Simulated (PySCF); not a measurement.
# C₄H₇F: NMR shifts and electronic excitations at several levels of theory, part 2 of 2

PySCF 2.14.0. Atoms count from 0.

## 8. NMR shieldings: PBE0/cc-pVTZ

The job: settings as JSON, then the geometry in Å.

```
{"job": {"kind": "nmr", "xc": "PBE0", "basis": "cc-pVTZ", "pop": true}, "charge": 0, "multiplicity": 1}
C     -1.581173    -0.334355     0.128377
C     -0.409202     0.630915    -0.028551
C      0.890044     0.052814     0.434592
C      1.924734    -0.240524    -0.347674
F      1.917332    -0.022542    -1.664859
H     -2.522917     0.128180    -0.204415
H     -1.422002    -1.247015    -0.465785
H     -1.712003    -0.640941     1.178355
H     -0.312856     0.939748    -1.080453
H     -0.617241     1.548954     0.548787
H      1.011716    -0.175346     1.498400
H      2.867988    -0.672951    -0.002157
```

Level: GIAO PBE0/cc-pVTZ NMR shielding, non-relativistic, gas phase.

The log of the run:

```text
coarse grid: 9776 points
cycle   1  E = -256.2134645462  dE =  4.121e-01  |g| = 5.012e-01  |ddm| = 6.697e+00
cycle   2  E = -256.1786517714  dE =  3.481e-02  |g| = 6.694e-01  |ddm| = 1.691e+00
cycle   3  E = -256.2627988281  dE = -8.415e-02  |g| = 7.450e-02  |ddm| = 9.645e-01
cycle   4  E = -256.2638600717  dE = -1.061e-03  |g| = 3.578e-02  |ddm| = 1.561e-01
cycle   5  E = -256.2641369783  dE = -2.769e-04  |g| = 1.060e-02  |ddm| = 5.961e-02
cycle   6  E = -256.2641567068  dE = -1.973e-05  |g| = 3.708e-03  |ddm| = 1.847e-02
cycle   7  E = -256.2641595408  dE = -2.834e-06  |g| = 4.320e-04  |ddm| = 5.008e-03
final grid: 94040 points
cycle   8  E = -256.2576408341  dE = -7.003e-05  |g| = 7.458e-03  |ddm| = 1.140e-01
cycle   9  E = -256.2576349830  dE =  5.851e-06  |g| = 9.183e-03  |ddm| = 2.627e-02
cycle  10  E = -256.2576533768  dE = -1.839e-05  |g| = 1.383e-03  |ddm| = 1.405e-02
cycle  11  E = -256.2576537119  dE = -3.351e-07  |g| = 3.377e-04  |ddm| = 2.422e-03
cycle  12  E = -256.2576537346  dE = -2.261e-08  |g| = 1.152e-04  |ddm| = 5.611e-04
cycle  13  E = -256.2576537373  dE = -2.749e-09  |g| = 3.004e-05  |ddm| = 1.892e-04
cycle  14  E = -256.2576537375  dE = -1.876e-10  |g| = 7.818e-06  |ddm| = 4.521e-05
converged SCF energy = -256.2576537375

GIAO shielding tensors (ppm)
atom      isotropic    diamagn.    paramagn.     s11        s22        s33       span
  0 C      171.096     242.209     -71.113    159.668    165.946    187.674     28.007
  1 C      167.460     241.694     -74.234    151.022    170.445    180.912     29.890
  2 C       69.738     255.547    -185.808    -41.972     99.864    151.322    193.294
  3 C       33.123     244.829    -211.706    -60.038     75.825     83.582    143.620
  4 F      306.255     472.576    -166.321    208.579    280.810    429.376    220.797
  5 H       30.138      29.079       1.059     26.042     27.536     36.836     10.794
  6 H       30.501      29.509       0.991     26.598     28.924     35.980      9.382
  7 H       30.416      29.527       0.889     26.704     28.499     36.045      9.342
  8 H       28.541      30.577      -2.036     24.167     28.405     33.052      8.885
  9 H       29.644      29.723      -0.078     24.849     28.090     35.994     11.145
 10 H       26.407      31.053      -4.645     24.563     25.711     28.948      4.384
 11 H       24.690      28.715      -4.025     21.892     24.817     27.362      5.470
```

Run time: 21 s. Hardware: 1 thread of Arm Neoverse V2, shared host; peak memory 1.1 GiB.

This run: δ C3 154.2, C2 117.6, C1 19.8, C0 16.2, H11 6.60, H10 4.88 ppm.

## 9. NMR shieldings: PBE0/aug-cc-pVDZ

Same as in step 8 but for these lines:

```diff
@@ -1,2 +1,2 @@
-{"job": {"kind": "nmr", "xc": "PBE0", "basis": "cc-pVTZ", "pop": true}, "charge": 0, "multiplicity": 1}
+{"job": {"kind": "nmr", "xc": "PBE0", "basis": "aug-cc-pVDZ", "pop": true}, "charge": 0, "multiplicity": 1}
 C     -1.581173    -0.334355     0.128377
```

With the program's defaults for keys left out, this is: GIAO PBE0/aug-cc-pVDZ NMR shielding, non-relativistic, gas phase.

The log of the run:

```text
coarse grid: 9776 points
cycle   1  E = -256.1442894278  dE =  4.411e-01  |g| = 4.546e-01  |ddm| = 8.271e+00
cycle   2  E = -256.1115418909  dE =  3.275e-02  |g| = 6.079e-01  |ddm| = 1.865e+00
cycle   3  E = -256.1887779179  dE = -7.724e-02  |g| = 6.870e-02  |ddm| = 1.058e+00
cycle   4  E = -256.1897846183  dE = -1.007e-03  |g| = 3.073e-02  |ddm| = 2.113e-01
cycle   5  E = -256.1899970922  dE = -2.125e-04  |g| = 8.946e-03  |ddm| = 7.470e-02
cycle   6  E = -256.1900116599  dE = -1.457e-05  |g| = 3.402e-03  |ddm| = 2.202e-02
cycle   7  E = -256.1900142120  dE = -2.552e-06  |g| = 3.630e-04  |ddm| = 5.796e-03
final grid: 94040 points
cycle   8  E = -256.1957461173  dE = -2.832e-05  |g| = 7.405e-03  |ddm| = 1.803e-01
cycle   9  E = -256.1957395513  dE =  6.566e-06  |g| = 9.346e-03  |ddm| = 4.325e-02
cycle  10  E = -256.1957597923  dE = -2.024e-05  |g| = 1.343e-03  |ddm| = 1.940e-02
cycle  11  E = -256.1957601675  dE = -3.752e-07  |g| = 2.187e-04  |ddm| = 2.783e-03
cycle  12  E = -256.1957601772  dE = -9.719e-09  |g| = 9.218e-05  |ddm| = 5.896e-04
cycle  13  E = -256.1957601790  dE = -1.805e-09  |g| = 2.488e-05  |ddm| = 2.011e-04
cycle  14  E = -256.1957601791  dE = -1.401e-10  |g| = 6.714e-06  |ddm| = 6.027e-05
converged SCF energy = -256.1957601791

GIAO shielding tensors (ppm)
atom      isotropic    diamagn.    paramagn.     s11        s22        s33       span
  0 C      179.324     207.172     -27.849    168.348    174.762    194.861     26.514
  1 C      174.941     221.185     -46.244    159.290    178.037    187.496     28.206
  2 C       81.373     196.118    -114.746    -24.330    109.111    159.337    183.667
  3 C       48.334     241.367    -193.033    -38.379     86.572     96.810    135.189
  4 F      321.204     470.156    -148.952    232.900    291.574    439.138    206.239
  5 H       30.152      27.304       2.848     26.072     27.626     36.759     10.687
  6 H       30.540      24.928       5.612     26.711     28.955     35.954      9.244
  7 H       30.461      24.951       5.510     26.823     28.585     35.975      9.152
  8 H       28.592      29.592      -1.000     24.359     28.413     33.003      8.643
  9 H       29.658      25.531       4.128     24.917     28.120     35.938     11.021
 10 H       26.395      31.226      -4.831     24.511     25.688     28.987      4.476
 11 H       24.611      31.670      -7.059     21.757     24.763     27.313      5.556
```

Run time: 14 s. Hardware: 1 thread of Arm Neoverse V2, shared host; peak memory 0.86 GiB.

This run: δ C3 146.8, C2 113.7, C1 20.2, C0 15.8, H11 6.78, H10 5.00 ppm.

## 10. Shielding tensors: PBE0/IGLO-III

Same as in step 9 but for these lines:

```diff
@@ -1,2 +1,2 @@
-{"job": {"kind": "nmr", "xc": "PBE0", "basis": "aug-cc-pVDZ", "pop": true}, "charge": 0, "multiplicity": 1}
+{"job": {"kind": "nmr", "xc": "PBE0", "basis": "IGLO-III", "pop": true}, "charge": 0, "multiplicity": 1}
 C     -1.581173    -0.334355     0.128377
```

Method: GIAO PBE0/IGLO-III NMR shielding, non-relativistic, gas phase.

The log of the run:

```text
coarse grid: 9776 points
cycle   1  E = -256.2209467354  dE =  4.154e-01  |g| = 5.055e-01  |ddm| = 2.103e+00
cycle   2  E = -256.1840184164  dE =  3.693e-02  |g| = 6.793e-01  |ddm| = 6.125e-01
cycle   3  E = -256.2703070152  dE = -8.629e-02  |g| = 7.435e-02  |ddm| = 3.457e-01
cycle   4  E = -256.2712818447  dE = -9.748e-04  |g| = 3.737e-02  |ddm| = 5.360e-02
cycle   5  E = -256.2715894674  dE = -3.076e-04  |g| = 1.071e-02  |ddm| = 2.300e-02
cycle   6  E = -256.2716091950  dE = -1.973e-05  |g| = 4.038e-03  |ddm| = 6.817e-03
cycle   7  E = -256.2716125446  dE = -3.350e-06  |g| = 4.470e-04  |ddm| = 1.884e-03
final grid: 94040 points
cycle   8  E = -256.2727859107  dE = -8.132e-05  |g| = 7.171e-03  |ddm| = 4.997e-02
cycle   9  E = -256.2727809847  dE =  4.926e-06  |g| = 8.629e-03  |ddm| = 8.467e-03
cycle  10  E = -256.2727975633  dE = -1.658e-05  |g| = 1.347e-03  |ddm| = 4.321e-03
cycle  11  E = -256.2727978644  dE = -3.012e-07  |g| = 4.045e-04  |ddm| = 9.103e-04
cycle  12  E = -256.2727978965  dE = -3.208e-08  |g| = 1.199e-04  |ddm| = 2.422e-04
cycle  13  E = -256.2727978995  dE = -2.949e-09  |g| = 3.175e-05  |ddm| = 7.166e-05
cycle  14  E = -256.2727978997  dE = -2.107e-10  |g| = 7.623e-06  |ddm| = 1.815e-05
converged SCF energy = -256.2727978997

GIAO shielding tensors (ppm)
atom      isotropic    diamagn.    paramagn.     s11        s22        s33       span
  0 C      167.244     246.155     -78.911    155.157    162.175    184.399     29.242
  1 C      163.598     247.495     -83.897    146.324    166.652    177.816     31.492
  2 C       61.401     254.439    -193.038    -54.556     92.664    146.094    200.650
  3 C       25.309     248.201    -222.892    -70.486     69.358     77.056    147.542
  4 F      307.234     471.181    -163.947    212.682    276.808    432.213    219.531
  5 H       30.211      27.979       2.232     26.082     27.666     36.886     10.804
  6 H       30.569      29.687       0.882     26.638     29.008     36.061      9.423
  7 H       30.489      29.310       1.179     26.758     28.617     36.092      9.334
  8 H       28.602      30.647      -2.044     24.279     28.431     33.097      8.817
  9 H       29.677      29.657       0.020     24.841     28.178     36.011     11.170
 10 H       26.481      31.354      -4.872     24.607     25.733     29.104      4.497
 11 H       24.690      28.420      -3.730     21.864     24.824     27.381      5.517
```

Run time: 20 s. Hardware: 1 thread of Arm Neoverse V2, shared host; peak memory 0.87 GiB.

This run: δ C3 158.5, C2 122.4, C1 20.2, C0 16.5, H11 6.68, H10 4.89 ppm.

## 11. Shielding tensors: PBE0/pcSseg-0

Same as in step 10 but for these lines:

```diff
@@ -1,2 +1,2 @@
-{"job": {"kind": "nmr", "xc": "PBE0", "basis": "IGLO-III", "pop": true}, "charge": 0, "multiplicity": 1}
+{"job": {"kind": "nmr", "xc": "PBE0", "basis": "pcSseg-0", "pop": true}, "charge": 0, "multiplicity": 1}
 C     -1.581173    -0.334355     0.128377
```

With the program's defaults for keys left out, this is: GIAO PBE0/pcSseg-0 NMR shielding, non-relativistic, gas phase.

The log of the run:

```text
coarse grid: 9776 points
cycle   1  E = -255.5892994126  dE =  3.845e-01  |g| = 4.146e-01  |ddm| = 3.193e+00
cycle   2  E = -255.5606514326  dE =  2.865e-02  |g| = 5.739e-01  |ddm| = 9.264e-01
cycle   3  E = -255.6261853621  dE = -6.553e-02  |g| = 4.972e-02  |ddm| = 5.200e-01
cycle   4  E = -255.6265955814  dE = -4.102e-04  |g| = 3.208e-02  |ddm| = 8.663e-02
cycle   5  E = -255.6268261652  dE = -2.306e-04  |g| = 7.228e-03  |ddm| = 3.605e-02
cycle   6  E = -255.6268381157  dE = -1.195e-05  |g| = 1.069e-03  |ddm| = 8.412e-03
cycle   7  E = -255.6268383392  dE = -2.235e-07  |g| = 4.288e-04  |ddm| = 1.498e-03
final grid: 94040 points
cycle   8  E = -255.5842530151  dE = -1.384e-05  |g| = 4.328e-03  |ddm| = 1.853e-02
cycle   9  E = -255.5842530451  dE = -3.001e-08  |g| = 4.324e-03  |ddm| = 8.729e-03
cycle  10  E = -255.5842577442  dE = -4.699e-06  |g| = 4.458e-04  |ddm| = 4.435e-03
cycle  11  E = -255.5842577871  dE = -4.292e-08  |g| = 1.230e-04  |ddm| = 5.783e-04
cycle  12  E = -255.5842577903  dE = -3.188e-09  |g| = 5.244e-05  |ddm| = 1.794e-04
cycle  13  E = -255.5842577910  dE = -7.103e-10  |g| = 2.918e-06  |ddm| = 5.767e-05
converged SCF energy = -255.5842577910

GIAO shielding tensors (ppm)
atom      isotropic    diamagn.    paramagn.     s11        s22        s33       span
  0 C      175.616     245.943     -70.328    164.282    170.111    192.454     28.171
  1 C      174.227     244.591     -70.364    155.854    179.981    186.846     30.992
  2 C       68.356     261.341    -192.985    -46.683     94.123    157.628    204.312
  3 C       28.595     251.522    -222.926    -72.389     72.814     85.361    157.749
  4 F      299.650     476.896    -177.246    182.728    252.736    463.486    280.757
  5 H       31.515      29.285       2.230     27.174     28.729     38.640     11.465
  6 H       31.646      28.932       2.714     27.421     30.326     37.191      9.770
  7 H       31.629      29.270       2.359     27.596     29.769     37.522      9.926
  8 H       30.175      30.637      -0.463     25.152     30.356     35.016      9.863
  9 H       31.028      30.354       0.674     25.834     29.435     37.815     11.981
 10 H       27.972      30.702      -2.730     26.456     27.465     29.994      3.538
 11 H       26.092      27.030      -0.938     23.645     26.572     28.058      4.413
```

Wall time 3.1 s (1 thread of Arm Neoverse V2, shared host); peak memory 0.4 GiB.

Key values: δ C3 164.9, C2 125.2, C1 19.3, C0 17.9, H11 6.74, H10 4.86 ppm.

## 12. Ultraviolet spectrum: HF/def2-SVPD

Same as in step 11 but for these lines:

```diff
@@ -1,2 +1,2 @@
-{"job": {"kind": "nmr", "xc": "PBE0", "basis": "pcSseg-0", "pop": true}, "charge": 0, "multiplicity": 1}
+{"job": {"kind": "uv", "xc": "HF", "basis": "def2-SVPD", "ip": true}, "charge": 0, "multiplicity": 1}
 C     -1.581173    -0.334355     0.128377
```

Method: TDDFT HF/def2-SVPD, vertical, gas phase, core orbitals frozen in the response.

The log of the run:

```text
final grid: 94040 points
cycle   1  E = -254.7006917167  dE =  7.593e-01  |g| = 5.191e-01  |ddm| = 3.991e+00
cycle   2  E = -254.7651267908  dE = -6.444e-02  |g| = 2.425e-01  |ddm| = 8.676e-01
cycle   3  E = -254.7762468424  dE = -1.112e-02  |g| = 6.612e-02  |ddm| = 3.386e-01
cycle   4  E = -254.7774740798  dE = -1.227e-03  |g| = 1.272e-02  |ddm| = 1.375e-01
cycle   5  E = -254.7775305018  dE = -5.642e-05  |g| = 3.727e-03  |ddm| = 3.051e-02
cycle   6  E = -254.7775380625  dE = -7.561e-06  |g| = 1.159e-03  |ddm| = 1.247e-02
cycle   7  E = -254.7775391854  dE = -1.123e-06  |g| = 5.550e-04  |ddm| = 4.192e-03
cycle   8  E = -254.7775393384  dE = -1.530e-07  |g| = 1.445e-04  |ddm| = 1.838e-03
cycle   9  E = -254.7775393548  dE = -1.638e-08  |g| = 5.626e-05  |ddm| = 6.473e-04
cycle  10  E = -254.7775393566  dE = -1.812e-09  |g| = 1.580e-05  |ddm| = 2.237e-04
cycle  11  E = -254.7775393568  dE = -1.771e-10  |g| = 4.896e-06  |ddm| = 6.788e-05
converged SCF energy = -254.7775393568

Static polarisability (au): isotropic 49.657, principal 41.538 44.718 62.715

Singlet excitations
state   eV       nm        f      main configurations
  1   7.4716    165.9   0.04160   H->L 0.66, H->L+1 0.19
  2   7.7752    159.5   0.53671   H->L+4 0.60, H->L+1 0.13, H->L+5 0.09
  3   8.6472    143.4   0.00355   H->L+2 0.57, H->L+4 0.11
  4   8.8983    139.3   0.00163   H->L+3 0.49, H->L+1 0.34
  5   9.4950    130.6   0.01680   H->L+3 0.34, H->L+2 0.18, H->L+4 0.15
  6   9.8124    126.4   0.03468   H->L+6 0.41
  7  10.0123    123.8   0.01434   H-2->L+4 0.21, H->L+5 0.17, H-5->L+4 0.09
  8  10.1984    121.6   0.05506   H->L+5 0.26, H-2->L+4 0.13, H->L+8 0.10
  9  10.5599    117.4   0.00240   H-1->L 0.36, H-1->L+1 0.15
 10  10.6711    116.2   0.02619   H->L+7 0.34, H->L+5 0.18, H-1->L 0.11

Triplet excitations (Tamm-Dancoff, eV): 3.8413 7.1477 8.3526 8.7529
Vertical ionisation energy (delta-SCF) = 8.5390 eV
```

Run time: 6.5 s. Hardware: 1 thread of Arm Neoverse V2, shared host; peak memory 0.69 GiB.

The orbitals next to the gap, with their largest atomic shares:

```
orbital      eV                       atoms
 HOMO−3  -14.45    C0 32 %, C1 30 %, C2 9 %
 HOMO−2  -13.51   C0 24 %, C1 20 %, C2 14 %
 HOMO−1  -13.26   C1 27 %, C0 21 %, H8 15 %
   HOMO   -9.96   C2 36 %, C3 35 %, F4 10 %
   LUMO    2.71   C3 21 %, C0 18 %, C2 10 %
 LUMO+1    3.22  C3 24 %, C0 16 %, H11 15 %
 LUMO+2    3.57  H10 17 %, H8 16 %, F4 13 %
```

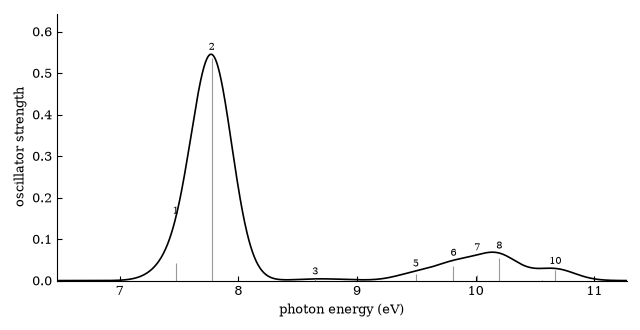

Absorption spectrum from the 10 singlet states computed; above the last one it falls off for lack of states. Lines are broadened to a width of 0.40 eV (Gaussian).

Further results of this job:

```
           property  computed
  dipole moment (D)      1.57
polarisability (Å³)      7.36
 HOMO–LUMO gap (eV)     12.67
      −ε(HOMO) (eV)      9.96
```

## 13. Run by run: NMR shifts

Shifts (ppm) of some atoms, chosen among heavy atoms and hydrogens apart, with basis size and wall time:

```
               run     C3     C2    C1    C0   H11   H10      F4  functions   time
       PBE0/6-31G*  143.2  107.8  18.8  16.0  6.49  4.66  -115.2         84  4.9 s
PBE0/6-311+G(2d,p)  153.6  118.3  19.2  15.7  6.65  4.86  -135.0        177   13 s
     PBE0/def2-SVP  146.6  112.1  17.9  15.6  6.22  4.59  -101.9        105  5.9 s
    PBE0/def2-TZVP  154.9  119.0  20.0  16.5  6.65  4.91  -128.1        197   15 s
      PBE0/cc-pVDZ  146.9  113.6  20.7  17.0  6.39  4.61  -110.8        105  6.3 s
      PBE0/cc-pVTZ  154.2  117.6  19.8  16.2  6.60  4.88  -123.7        248   21 s
  PBE0/aug-cc-pVDZ  146.8  113.7  20.2  15.8  6.78  5.00  -127.1        178   14 s
     PBE0/IGLO-III  158.5  122.4  20.2  16.5  6.68  4.89  -132.6        245   20 s
     PBE0/pcSseg-0  164.9  125.2  19.3  17.9  6.74  4.86  -121.3         59  3.1 s
```

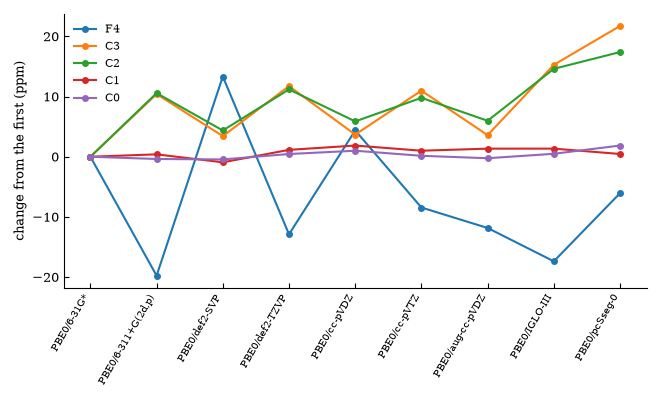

How five of the tabulated atoms move from run to run.

## 14. Summary of results

The summary covers parts 1 to 2.

| quantity | value |
| --- | --- |
| point group | C1 |
| rotational constants (main isotopes) | 11.53, 2.74, 2.49 GHz |
| 13C shifts against TMS (PBE0/6-31G*) | 143.2, 107.8, 18.8, 16.0 ppm |
| 1H shifts against TMS (PBE0/6-31G*, means over atoms taken as alike) | 6.49, 4.66, 2.17, 1.01 ppm |
| 19F shifts against CFCl3 (PBE0/6-31G*) | -115.2 ppm |
| lowest singlet (HF/def2-SVPD) | 7.47 eV (166 nm), f = 0.042 |
| brightest single state of those computed | state 2, 7.78 eV, f = 0.537 |
| lowest triplet | 3.84 eV |
| vertical ionisation energy (ΔSCF) | 8.54 eV |
| range of the shift of F4 | -135.0 to -101.9 ppm |

**Reading.** Single values in the summary come from the first run of each kind that ended normally (PBE0/6-31G*; HF/def2-SVPD), which need not be the best level. The optimisation took 7 steps and gained 0.143 eV; among the close pairs (by a distance rule), C3–H11 changed most, from 1.061 to 1.094 Å. No frequency check was run at this level, so the end point may be a saddle. At PBE0/6-31G*: The widest tensor belongs to F4: span 212 ppm, with a paramagnetic part of -159 ppm. The lowest singlet, at 7.47 eV, is HOMO→LUMO 0.66, HOMO→LUMO+1 0.19 and is weak; of the 10 states computed, the strongest absorption comes from state 2 at 7.78 eV. The lowest triplet lies 3.63 eV below the lowest singlet (triplets in Tamm-Dancoff, singlets in full TDDFT). At HF/def2-SVPD, the highest states lie near or above the ionisation energy, where they hang on the basis. The orbital energy would give 9.96 eV for ionisation, ΔSCF gives 8.54 eV. Across the 9 runs the shift of F4 moves most, between -135.0 (PBE0/6-311+G(2d,p)) and -101.9 ppm (PBE0/def2-SVP). Most of that comes from the computed reference, not from the atom's own shielding.
